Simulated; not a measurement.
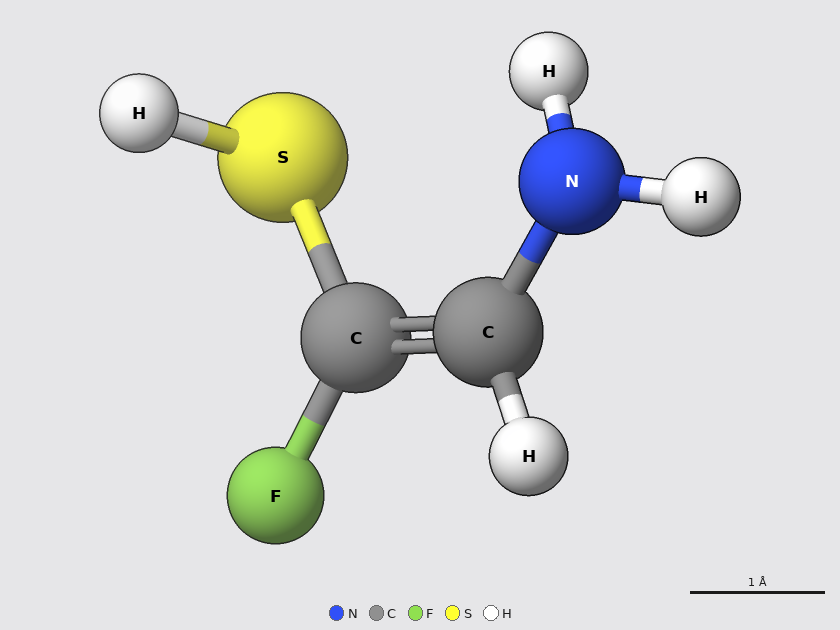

Starting geometry of the run.

Input:

```yaml
crystal:
  periodic: [false, false, false]
  atoms:
    - {symbol: N, position_ang: [0.864131, 0.027184, 1.189174]}
    - {symbol: C, position_ang: [0.761412, -0.145366, -0.170574]}
    - {symbol: C, position_ang: [-0.352578, -0.019731, -0.895426]}
    - {symbol: F, position_ang: [-0.314890, -0.350796, -2.206847]}
    - {symbol: S, position_ang: [-1.857565, 0.611998, -0.300055]}
    - {symbol: H, position_ang: [1.750942, 0.374988, 1.514308]}
    - {symbol: H, position_ang: [0.072453, 0.489309, 1.613015]}
    - {symbol: H, position_ang: [1.661268, -0.477975, -0.678057]}
    - {symbol: H, position_ang: [-2.496771, -0.556012, -0.082537]}
basis:
  gaussian: {orbitals: def2-SVP}
hamiltonian: {xc: {name: revPBE}, dispersion: d4}
md: {timestep: 1 fs, n_steps: 30, ensemble: nvt_nose_hoover, temperature: 300, initial_velocities: maxwell_boltzmann, seed: 948}
```

Command:

```sh
dft run in.yaml --threads 2 --pin off --events-out ev --progress --plain --max-ram 4352MiB
```

What the program printed (its end):

```
mean field -17168.38848107 eV, -630.9266395276 hartree, gradient 1.7e-5 eV, S^2 0.000000; 1 other end points of the search recorded, 0 dependent functions left out
the calculation of the forces begins
reference -17168.38851511 eV, -630.9266407784 hartree; 24, 24 occupied and 70, 70 virtual orbitals, 1073 factors
md step    30: t =    30.00 fs  T =   175.8 K  F+E_penalty+E_count = -17168.98081676 eV  E_kin = 0.159070 eV  conserved = -17168.82676054 eV  (31 SCF iters, 3 dispersion substeps)
Total energy: -17168.98085080 eV, -630.9484087137 hartree
Atom 0 at     0.925986     0.071278     1.236081 Å, force     0.774001    -1.002829    -0.639083 eV/Å
Atom 1 at     0.794856    -0.240802    -0.120085 Å, force    -2.065974     1.519259    -0.052896 eV/Å
Atom 2 at    -0.337328    -0.026247    -0.906288 Å, force     0.673846    -0.185109     0.466473 eV/Å
Atom 3 at    -0.328075    -0.316572    -2.254476 Å, force     0.275782    -0.086899     0.605124 eV/Å
Atom 4 at    -1.910402     0.612528    -0.321353 Å, force     0.905823     0.401833    -0.168351 eV/Å
Atom 5 at     1.875026     0.242438     1.565171 Å, force     0.078148    -0.077161    -0.093070 eV/Å
Atom 6 at     0.260969     0.657445     1.697681 Å, force    -0.979012     0.562547     0.124225 eV/Å
Atom 7 at     1.699319    -0.571072    -0.594649 Å, force     0.727869    -0.515800    -0.520320 eV/Å
Atom 8 at    -2.358163    -0.558291     0.149626 Å, force    -0.390482    -0.615841     0.277898 eV/Å
Dipole moment:     0.339918     0.014520     0.544894 e Å
```

Self-consistency was reached.

Run time: the run behind this (9 atoms in its input) took 50 s on 2 threads of Arm Neoverse V1. The host was shared with other jobs. The program was a development build.
